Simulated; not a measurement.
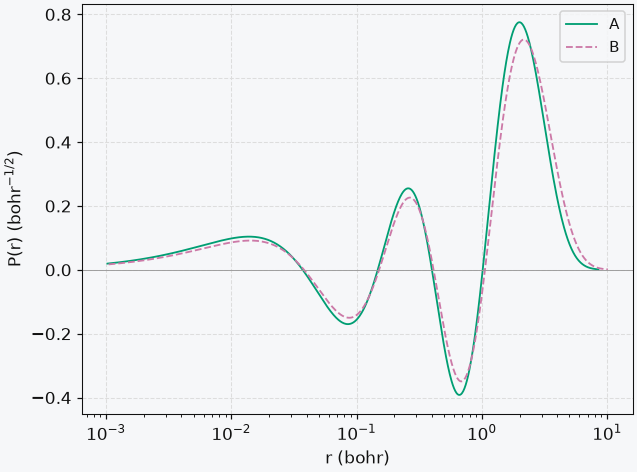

Two nuclei with the same 47 electrons, [Kr] 4d10 5s1 (high spin), were computed: Cd⁺; In²⁺. Level of theory: scalar-relativistic Kohn-Sham, LB94 model potential, spin-polarised, spherical densities, finite nucleus. Computed with the in-house radial solver.

The plot shows P(r) = r R(r) of the 5s up orbital in both runs (large components where relativistic).

Q: Which curve belongs to which run?

Answer: A is In²⁺ (⟨r⟩ = 2.25 bohr, eigenvalue −30.7 eV); B is Cd⁺ (⟨r⟩ = 2.51 bohr, eigenvalue −19.1 eV). The larger nuclear charge pulls the orbital in.

Of two timed runs behind this, the shorter needed 6.1 s of wall time and the longer 7.1 s, on one thread (processor not recorded).
